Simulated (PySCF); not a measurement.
Single-point calculation of CeCl$_{4}$ (charge −4)

CeCl$_{4}$, charge −4, set up with RKS r2SCAN, Ce lcecp-1-SVP with ECP47, Cl def2-SVP; non-relativistic Hamiltonian with a scalar-relativistic core potential; density fitting (PySCF 2.14.0).

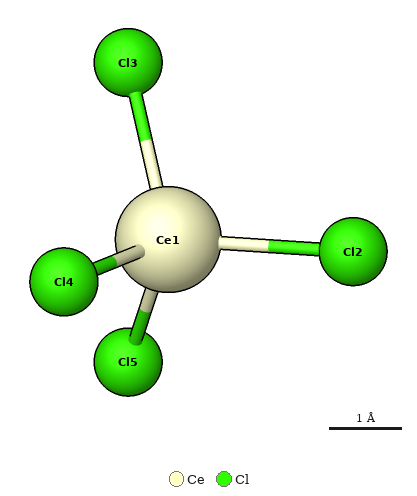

Figure 1. The structure (ball-and-stick view, seen at a tilt; atoms are numbered from 1 in the order of the input). Sticks mark near contacts.

### Input file
```python
mol = gto.M(atom='''
Ce    -0.00000     0.00000    -0.00000
Cl     1.53590     1.53590     1.53590
Cl    -1.53590    -1.53590     1.53590
Cl     1.53590    -1.53590    -1.53590
Cl    -1.53590     1.53590    -1.53590''',
    basis={'Ce': 'lcecp-1-SVP', 'Cl': 'def2-SVP'},
    ecp={'Ce': 'lcecp-1-SVP'},
    charge=-4, spin=0)
mf = dft.RKS(mol, xc='R2SCAN')
mf.grids.atom_grid = (50, 194)  # f atoms: at least (60, 302), unpruned
mf = mf.density_fit()  # Ce AutoAux, Cl def2-universal-JKFIT
mf.conv_tol = 1e-08; mf.max_cycle = 77
mf.kernel(dm0)
```

The script is an equivalent of the set-up of the self-consistent field. The run itself was carried out by a driver, which started from the orbitals of the step before it where there was one and computed the further properties.

Machine: 2 threads of Arm Neoverse V1, 24 GiB of memory available, shared host.

Launch command:
```bash
OMP_NUM_THREADS=2 python <driver script>
```

### Log
```
RuntimeError: Electron number 83 and spin 0 are not consistent
Note mol.spin = 2S = Nalpha - Nbeta, not 2S+1
```

### Outcome

| quantity | value |
| --- | --- |
| outcome | refused by the program |

### Diagnosis

Some settings of this run were drawn to be unusual or wrong. The program refused the input: “Electron number 83 and spin 0 are not consistent Note mol.spin = 2S = Nalpha - Nbeta, not 2S+1”
